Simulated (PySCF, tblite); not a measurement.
# C6H4F2: changes of charge, electronic excitations, EPR parameters, part 2 of 3

tblite 0.8.0 and PySCF 2.14.0. Atoms count from 0. The steps go on from the part before.

## 8. Geometry optimisation with GFN2-xTB

This step treats C6H4F2+ (doublet), labelled `F[C]1C=CC=CC1=[F+]` (the label fixes atoms and charge, not where charge and spin sit).

What the job is given:

```
{"job": {"kind": "relax", "xc": "GFN2-xTB", "basis": "xTB"}, "charge": 1, "multiplicity": 2}
F      1.781600    -2.019800    -0.100500
C      0.862600    -1.023300    -0.070000
C     -0.464600    -1.318200     0.056400
C     -1.402200    -0.246200     0.078300
C     -0.958700     1.055200     0.059700
C      0.397300     1.334300    -0.061100
C      1.318500     0.295600    -0.113700
F      2.631200     0.536200    -0.205400
H     -0.788200    -2.361800     0.089800
H     -2.475800    -0.483100     0.178400
H     -1.678000     1.878600     0.077700
H      0.779300     2.351900    -0.094900
```

Output:

```text
step      E/eV     max force
  0    -647.32970    2.816
  1    -647.51154    0.784
  2    -647.52788    0.244
  3    -647.53585    0.232
  4    -647.54315    0.206
  5    -647.54577    0.142
  6    -647.54705    0.089
  7    -647.54761    0.055
  8    -647.54790    0.037
  9    -647.54802    0.026
 10    -647.54809    0.020
 11    -647.54816    0.024
 12    -647.54821    0.021
 13    -647.54824    0.011
 14    -647.54825    0.008
```

Step by step:

| step | energy from step 0 (eV) | largest force (eV/Å) |
| --- | --- | --- |
| 0 | 0.0000 | 2.8155 |
| 1 | -0.1818 | 0.7844 |
| 2 | -0.1982 | 0.2437 |
| 3 | -0.2061 | 0.2320 |
| 4 | -0.2134 | 0.2058 |
| 5 | -0.2161 | 0.1419 |
| 6 | -0.2174 | 0.0887 |
| 7 | -0.2179 | 0.0545 |
| 8 | -0.2182 | 0.0372 |
| 9 | -0.2183 | 0.0261 |
| 10 | -0.2184 | 0.0199 |
| 11 | -0.2185 | 0.0243 |
| 12 | -0.2185 | 0.0214 |
| 13 | -0.2185 | 0.0114 |
| 14 | -0.2186 | 0.0076 |

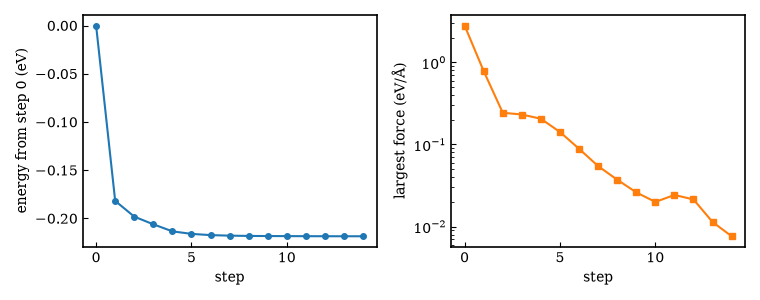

Energy and largest force along the relaxation.

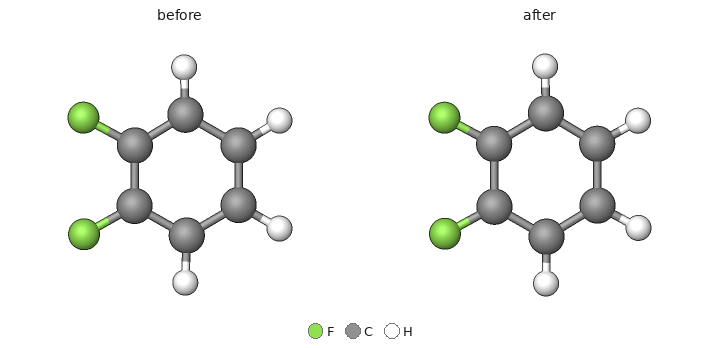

Before and after, at one scale.

Close pairs (by a distance rule), those that changed most:

| bond | before (Å) | after (Å) | change (Å) |
| --- | --- | --- | --- |
| F0–C1 | 1.356 | 1.302 | -0.054 |
| C1–C6 | 1.396 | 1.450 | +0.054 |
| C3–C4 | 1.375 | 1.425 | +0.050 |
| C2–C3 | 1.424 | 1.381 | -0.043 |
| C6–F7 | 1.338 | 1.302 | -0.036 |
| C1–C2 | 1.365 | 1.390 | +0.024 |
| C3–H9 | 1.104 | 1.082 | -0.022 |
| C2–H8 | 1.093 | 1.081 | -0.012 |

The end geometry stands in the next job.

## 9. Infrared spectrum with GFN2-xTB

What the job is given:

```
{"job": {"kind": "ir", "xc": "GFN2-xTB", "basis": "xTB"}, "charge": 1, "multiplicity": 2}
F      1.757742    -2.004179    -0.104390
C      0.867228    -1.055689    -0.054894
C     -0.489871    -1.337667     0.047713
C     -1.383980    -0.286182     0.094057
C     -0.933513     1.064966     0.041175
C      0.411008     1.364308    -0.058575
C      1.325524     0.318930    -0.110192
F      2.605316     0.537905    -0.206624
H     -0.817160    -2.367404     0.089363
H     -2.444587    -0.483880     0.173181
H     -1.661954     1.863686     0.081721
H      0.767144     2.384485    -0.097824
```

Output:

```text
mode    cm-1     km/mol
  1     132.6      0.00
  2     234.6      1.17
  3     258.0      0.01
  4     258.9      2.60
  5     386.7      2.52
  6     398.3      0.40
  7     508.5     21.40
  8     537.2      3.42
  9     677.4      0.00
 10     686.1     76.62
 11     769.1     22.12
 12     811.9      3.39
 13     853.0      0.00
 14     909.6     25.43
 15     914.0      0.02
 16    1012.4     10.68
 17    1101.1     42.45
 18    1147.9      0.18
 19    1174.3      0.24
 20    1238.1      7.20
 21    1274.9      1.54
 22    1330.2     19.18
 23    1400.0     96.26
 24    1444.4    377.23
 25    1459.8      2.40
 26    1482.8     46.88
 27    3075.4      0.08
 28    3081.2     31.81
 29    3089.6     77.30
 30    3093.5     23.12
ZPE 207.800  H(298)-E 227.990  G(298)-E 126.715 kJ/mol  S 339.68 J/(mol K)
```

The strongest bands and the atoms that carry them (share of the mass-weighted mode):

| cm⁻¹ | km/mol | atoms |
| --- | --- | --- |
| 686 | 76.6 | H9 34 %, H10 34 % |
| 910 | 25.4 | H11 30 %, H8 29 %, C5 10 % |
| 1101 | 42.5 | H10 20 %, H9 20 %, H11 14 %, H8 14 % |
| 1400 | 96.3 | C6 29 %, C1 29 %, C5 13 %, C2 13 % |
| 1444 | 377.2 | C1 20 %, C6 20 %, C5 19 %, C2 19 % |
| 1483 | 46.9 | C3 24 %, C4 24 %, C1 15 %, C6 15 % |
| 3081 | 31.8 | H10 31 %, H9 30 %, H8 17 %, H11 15 % |
| 3090 | 77.3 | H8 43 %, H11 40 % |

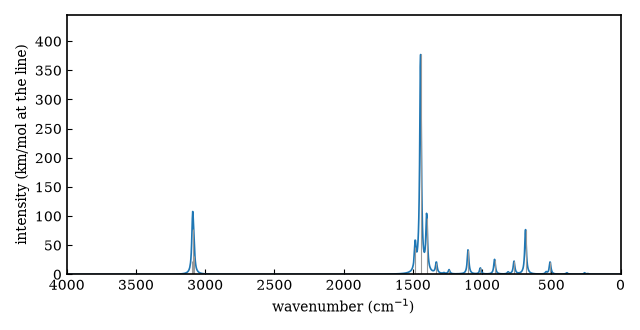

The infrared spectrum from these modes, unscaled. Lines are broadened to a width of 14 cm⁻¹ (Lorentzian).

## 10. Optimising the geometry at PBE0-D3(BJ)/def2-SVP

This step treats C₆H₄F₂+ (doublet), labelled `F[C]1C=CC=CC1=[F+]` (the label fixes atoms and charge, not where charge and spin sit).

The job, as its differences from that of step 9:

```diff
@@ -1,2 +1,2 @@
-{"job": {"kind": "ir", "xc": "GFN2-xTB", "basis": "xTB"}, "charge": 1, "multiplicity": 2}
+{"job": {"xc": "PBE0", "basis": "def2-SVP", "d3": "d3bj", "grid": 1, "kind": "geom"}, "charge": 1, "multiplicity": 2}
 F      1.757742    -2.004179    -0.104390
```

Output:

```text
step   0  E = -429.61291210  max force = 0.017585
step   1  E = -429.61004069  max force = 0.010595
step   2  E = -429.61349785  max force = 0.006551
step   3  E = -429.61360952  max force = 0.004508
step   4  E = -429.61426322  max force = 0.001661
step   5  E = -429.61418194  max force = 0.004921
step   6  E = -429.61436510  max force = 0.001168
step   7  E = -429.61437704  max force = 0.000651
step   8  E = -429.61438723  max force = 0.000153
optimisation converged
```

It took 1.8 min on 1 thread of Arm Neoverse V2, shared host.

The steps of the relaxation: (the energy doesn't fall at every step)

| step | energy from step 0 (eV) | largest force component (eV/Å) |
| --- | --- | --- |
| 0 | 0.0000 | 0.9043 |
| 1 | 0.0781 | 0.5448 |
| 2 | -0.0159 | 0.3369 |
| 3 | -0.0190 | 0.2318 |
| 4 | -0.0368 | 0.0854 |
| 5 | -0.0346 | 0.2530 |
| 6 | -0.0395 | 0.0601 |
| 7 | -0.0399 | 0.0335 |
| 8 | -0.0401 | 0.0079 |

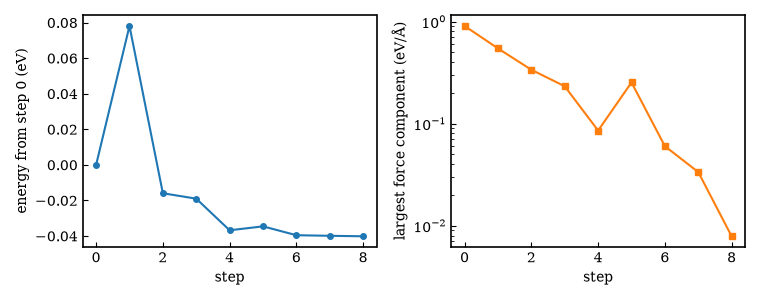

Energy and force, step by step.

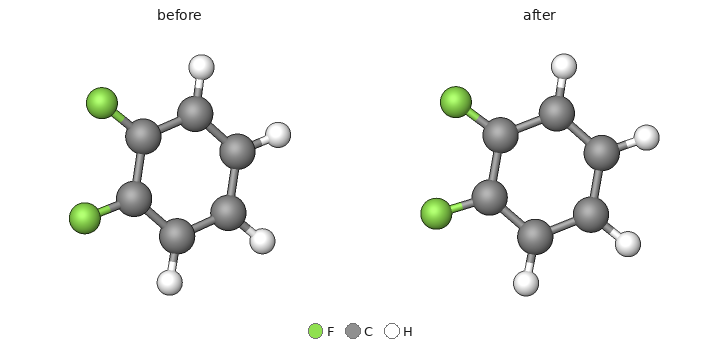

Before and after, at one scale.

Close pairs (by a distance rule), those that changed most:

| bond | before (Å) | after (Å) | change (Å) |
| --- | --- | --- | --- |
| F0–C1 | 1.302 | 1.284 | -0.018 |
| C6–F7 | 1.302 | 1.285 | -0.017 |
| C3–C4 | 1.425 | 1.441 | +0.016 |
| C3–H9 | 1.082 | 1.093 | +0.011 |
| C4–H10 | 1.082 | 1.093 | +0.011 |
| C2–H8 | 1.081 | 1.092 | +0.011 |
| C5–H11 | 1.081 | 1.092 | +0.011 |
| C1–C6 | 1.450 | 1.457 | +0.006 |

The end geometry stands in the next job.

| at the end point | value |
| --- | --- |
| point group (found at 0.08 Å tolerance) | C2v |
| rotational constants (GHz, main isotopes) | 3.239, 2.282, 1.339 |
| ⟨S²⟩ | 0.768 |

## 11. Harmonic vibrations (C6H4F2+ (doublet), F[C]1C=CC=CC1=[F+]): PBE0-D3(BJ)/def2-SVP

What the job is given:

```
{"job": {"xc": "PBE0", "basis": "def2-SVP", "d3": "d3bj", "grid": 2, "kind": "hessian"}, "charge": 1, "multiplicity": 2}
F      1.571365    -1.984270    -0.773400
C      0.763589    -1.064148    -0.386246
C     -0.495118    -1.349853     0.134457
C     -1.281969    -0.281555     0.521997
C     -0.822888     1.078645     0.392974
C      0.424897     1.376119    -0.123183
C      1.228048     0.310183    -0.516481
F      2.403085     0.478289    -1.008185
H     -0.821113    -2.388556     0.222541
H     -2.276597    -0.463223     0.937836
H     -1.483973     1.887992     0.713930
H      0.792424     2.398923    -0.229882
```

Output:

```text
coarse grid: 11168 points
cycle   1  E = -429.4503489087  dE =  1.763e+00  |g| = 4.967e-01  |ddm| = 2.973e+00
cycle   2  E = -429.2682971066  dE =  1.821e-01  |g| = 8.475e-01  |ddm| = 1.086e+00
cycle   3  E = -429.5533329357  dE = -2.850e-01  |g| = 6.722e-02  |ddm| = 7.125e-01
cycle   4  E = -429.5541051037  dE = -7.722e-04  |g| = 5.890e-02  |ddm| = 1.213e-01
cycle   5  E = -429.5561110638  dE = -2.006e-03  |g| = 1.150e-02  |ddm| = 6.587e-02
cycle   6  E = -429.5561849745  dE = -7.391e-05  |g| = 6.185e-03  |ddm| = 1.867e-02
cycle   7  E = -429.5562138192  dE = -2.884e-05  |g| = 1.825e-03  |ddm| = 9.357e-03
cycle   8  E = -429.5562201495  dE = -6.330e-06  |g| = 5.177e-04  |ddm| = 6.201e-03
final grid: 111944 points
cycle   9  E = -429.6143912085  dE = -2.184e-05  |g| = 3.638e-03  |ddm| = 1.972e-02
cycle  10  E = -429.6143846858  dE =  6.523e-06  |g| = 5.462e-03  |ddm| = 8.608e-03
cycle  11  E = -429.6143975522  dE = -1.287e-05  |g| = 8.298e-04  |ddm| = 5.699e-03
cycle  12  E = -429.6143978558  dE = -3.037e-07  |g| = 1.936e-04  |ddm| = 1.061e-03
cycle  13  E = -429.6143978742  dE = -1.836e-08  |g| = 9.789e-05  |ddm| = 2.703e-04
cycle  14  E = -429.6143978814  dE = -7.169e-09  |g| = 2.428e-05  |ddm| = 1.262e-04
cycle  15  E = -429.6143978832  dE = -1.796e-09  |g| = 1.402e-05  |ddm| = 8.718e-05
cycle  16  E = -429.6143978838  dE = -6.481e-10  |g| = 9.419e-06  |ddm| = 5.377e-05
cycle  17  E = -429.6143978842  dE = -3.652e-10  |g| = 3.868e-06  |ddm| = 5.014e-05
cycle  18  E = -429.6143978843  dE = -1.284e-10  |g| = 2.062e-06  |ddm| = 3.670e-05
cycle  19  E = -429.6143978843  dE = -3.001e-11  |g| = 1.082e-06  |ddm| = 1.719e-05
converged SCF energy = -429.6143978843

mode    cm-1
  1     151.2
  2     264.3
  3     298.7
  4     399.3
  5     426.0
  6     456.4
  7     544.5
  8     567.0
  9     717.9
 10     778.2
 11     780.1
 12     851.7
 13     874.1
 14     990.7
 15     995.7
 16    1013.2
 17    1118.5
 18    1178.5
 19    1217.7
 20    1349.1
 21    1370.5
 22    1462.8
 23    1531.5
 24    1550.9
 25    1566.8
 26    1625.6
 27    3233.4
 28    3240.1
 29    3248.1
 30    3250.7
ZPE 221.626  H(298)-E 240.365  G(298)-E 141.863 kJ/mol  S 330.38 J/(mol K)
```

Wall time 12 min (1 thread of Arm Neoverse V2, shared host); peak memory 2.2 GiB.

Zero-point energy 221.63 kJ/mol (xTB gave 207.80).

## 12. Single point (C6H4F2): wB97X-D3(BJ)/ma-def2-TZVP

Geometry: PBE0-D3(BJ)/def2-SVP, that of another charge or spin state.

The job, as its differences from that of step 11:

```diff
@@ -1,2 +1,2 @@
-{"job": {"xc": "PBE0", "basis": "def2-SVP", "d3": "d3bj", "grid": 2, "kind": "hessian"}, "charge": 1, "multiplicity": 2}
+{"job": {"kind": "sp", "xc": "wB97X", "basis": "ma-def2-TZVP", "d3": "d3bj", "grid": 2}, "charge": 0, "multiplicity": 1}
 F      1.571365    -1.984270    -0.773400
```

Output:

```text
coarse grid: 11168 points
cycle   1  E = -430.9206154879  dE =  1.853e+00  |g| = 6.790e-01  |ddm| = 3.447e+00
cycle   2  E = -430.9301353602  dE = -9.520e-03  |g| = 7.167e-01  |ddm| = 9.102e-01
cycle   3  E = -431.0079248398  dE = -7.779e-02  |g| = 5.739e-02  |ddm| = 3.842e-01
cycle   4  E = -431.0086030279  dE = -6.782e-04  |g| = 2.101e-02  |ddm| = 1.188e-01
cycle   5  E = -431.0086957135  dE = -9.269e-05  |g| = 8.752e-03  |ddm| = 3.585e-02
cycle   6  E = -431.0087132291  dE = -1.752e-05  |g| = 1.194e-03  |ddm| = 8.608e-03
cycle   7  E = -431.0087142633  dE = -1.034e-06  |g| = 8.643e-04  |ddm| = 3.507e-03
final grid: 111944 points
cycle   8  E = -430.9950404132  dE = -6.178e-05  |g| = 7.567e-03  |ddm| = 8.588e-02
cycle   9  E = -430.9950405187  dE = -1.055e-07  |g| = 7.582e-03  |ddm| = 9.333e-03
cycle  10  E = -430.9950476106  dE = -7.092e-06  |g| = 5.562e-04  |ddm| = 3.366e-03
cycle  11  E = -430.9950476767  dE = -6.610e-08  |g| = 1.869e-04  |ddm| = 8.186e-04
cycle  12  E = -430.9950476899  dE = -1.322e-08  |g| = 4.061e-05  |ddm| = 2.818e-04
cycle  13  E = -430.9950476920  dE = -2.044e-09  |g| = 2.359e-05  |ddm| = 1.229e-04
converged SCF energy = -430.9950476920
```

Run time: 25 s. Hardware: 1 thread of Arm Neoverse V2, shared host; peak memory 1.3 GiB.

## 13. Single point (C6H4F2+ (doublet), F[C]1C=CC=CC1=[F+]): wB97X-D3(BJ)/ma-def2-TZVP

Geometry: PBE0-D3(BJ)/def2-SVP.

The job, as its differences from that of step 12:

```diff
@@ -1,2 +1,2 @@
-{"job": {"kind": "sp", "xc": "wB97X", "basis": "ma-def2-TZVP", "d3": "d3bj", "grid": 2}, "charge": 0, "multiplicity": 1}
+{"job": {"kind": "sp", "xc": "wB97X", "basis": "ma-def2-TZVP", "d3": "d3bj", "grid": 2}, "charge": 1, "multiplicity": 2}
 F      1.571365    -1.984270    -0.773400
```

Output:

```text
final grid: 111944 points
cycle   1  E = -430.6579089878  dE = -2.233e-02  |g| = 1.589e-01  |ddm| = 3.847e-01
cycle   2  E = -430.6631914800  dE = -5.282e-03  |g| = 1.247e-01  |ddm| = 2.229e-01
cycle   3  E = -430.6695982656  dE = -6.407e-03  |g| = 2.636e-02  |ddm| = 9.124e-02
cycle   4  E = -430.6698497288  dE = -2.515e-04  |g| = 6.939e-03  |ddm| = 1.509e-02
cycle   5  E = -430.6699506292  dE = -1.009e-04  |g| = 3.686e-03  |ddm| = 1.436e-02
cycle   6  E = -430.6699736000  dE = -2.297e-05  |g| = 1.130e-03  |ddm| = 6.634e-03
cycle   7  E = -430.6699760405  dE = -2.440e-06  |g| = 2.501e-04  |ddm| = 2.875e-03
cycle   8  E = -430.6699761643  dE = -1.238e-07  |g| = 9.678e-05  |ddm| = 8.688e-04
cycle   9  E = -430.6699761886  dE = -2.432e-08  |g| = 6.301e-05  |ddm| = 2.189e-04
cycle  10  E = -430.6699761979  dE = -9.303e-09  |g| = 4.738e-05  |ddm| = 8.734e-05
converged SCF energy = -430.6699761979
```

Wall time 43 s (1 thread of Arm Neoverse V2, shared host); peak memory 1.6 GiB.

[end of part 2 of 3]
